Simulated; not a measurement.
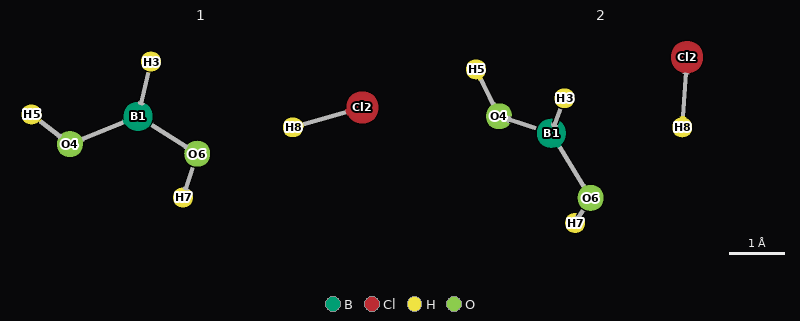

Two geometries of BH4O2Cl, drawn at one scale. One is the start of a relaxation, the other its converged end. A ball-and-stick model, seen face on.

The calculation used an electronic-structure code, RKS BLYP-D4/cc-pVDZ. Settings: no spin polarisation; force threshold 0.03 eV/Å; at most 50 steps.

Question: Which geometry has the lower energy?

Answer: Structure 1 is the relaxed one. The run was meant to prepare an end point of a later path (reaction) calculation, from a guessed geometry; whether the relaxed structure still is that end point isn't judged here. The largest move after the best rigid fit is that of Cl2, 1.71 Å. Largest moves by element: Cl 1.71 Å, H 1.35 Å, O 0.99 Å, B 0.45 Å. Near-neighbour distances that change, for instance: Cl2–H8 1.345 → 1.328 Å, B1–O6 1.397 → 1.383 Å. Among the angles between lasting bonds that change: B1–O6–H7 110.3° → 112.8°. After 21 accepted moves (23 points after the start) the energy has fallen by 0.188 eV. The largest force component goes from 0.69 to 0.0071 eV/Å. The line search rejected the trial steps at points 8, 15 of the run, counted from 0. The forces were under the threshold at step 16 (counted from 0), but the run went on from there.

Limits of the set-up: the start holds two separate molecules, 2.2 Å apart at their closest, whose relative position is a soft coordinate.

Cost: the BLYP-D4/cc-pVDZ relaxation behind this (8 atoms in its input) needed 45 s of wall time on one thread of Arm Neoverse V2, with a peak memory of 0.12 GiB. The command was `dft run input.yaml --threads 1 --pin off --max-ram 2048MiB --backend cpu --events-out ev --progress --plain --runs-dir out`. The host was shared, and the program was a development build.
